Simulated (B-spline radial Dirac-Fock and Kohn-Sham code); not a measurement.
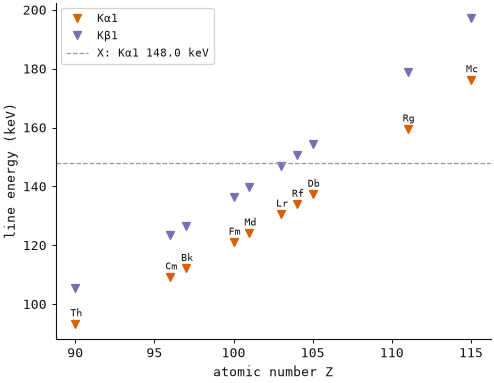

A Moseley plot: X-ray line energies of free neutral atoms against atomic number. The calculation used Dirac–Fock ΔSCF (average of configuration, Fermi nucleus, Breit and QED terms, no correlation) (a B-spline radial code).

> The dashed line marks the Kα1 energy of an element X that is left out of the plot. Which element is it?

Hassium, Z = 108: Kα1 = 148.0 keV falls between Db (137.3 keV) and Rg (159.5 keV), and √E is nearly linear in Z.
